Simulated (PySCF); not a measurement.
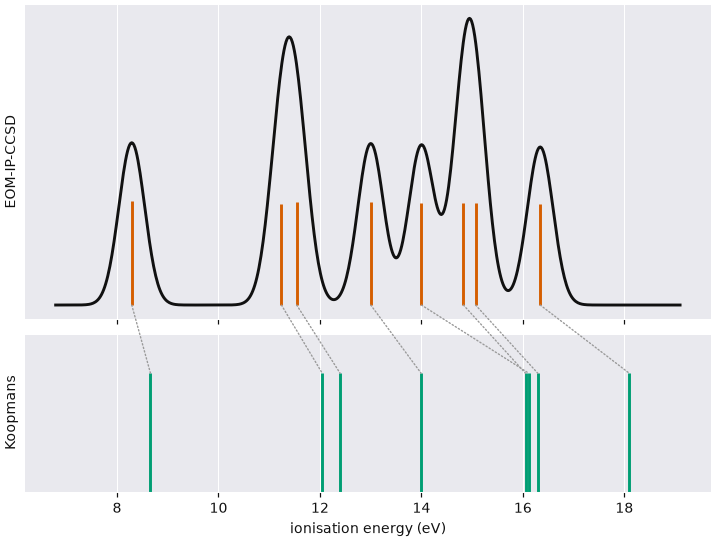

Valence photoelectron lines of C₃H₅FS, SMILES CS/C=C\F: vertical EOM-IP-CCSD/aug-cc-pVDZ (frozen core, PySCF, at a PBE0-D3(BJ)/def2-SVP geometry (no frequency check); 8 lines, one for each of the 8 highest orbitals, so a line of a deeper orbital can be missing among them) above, Hartree-Fock orbital energies with the sign turned below, non-relativistic; dotted lines join each line to its leading orbital. Stick heights are one-hole weights (summed over degenerate lines), not cross-sections; Gaussian width 0.60 eV.

Q: What is the first vertical ionisation energy, and how far is Koopmans' value off?

A: 8.29 eV from the HOMO; Koopmans gives 8.66 eV, 0.37 eV too high.

Q: List the lines.

A:
```tsv
hole	EOM-IP-CCSD (eV)	Koopmans (eV)	one-hole weight
HOMO	8.29	8.66	0.96
HOMO-1	11.24	12.05	0.94
HOMO-2	11.54	12.40	0.95
HOMO-3	13.00	13.99	0.96
HOMO-5	14.00	16.12	0.94
HOMO-4	14.83	16.05	0.95
HOMO-6	15.07	16.29	0.95
HOMO-7	16.34	18.10	0.94
```

Known limits of this run: small basis, so the lines can lie some tenths of an eV too low; one conformer of a flexible molecule.

The PySCF run behind this (10 atoms in its input) took 7.9 min on one thread of Arm Neoverse V1, with a peak memory of 2.9 GiB. The host was shared, so the time is rough.
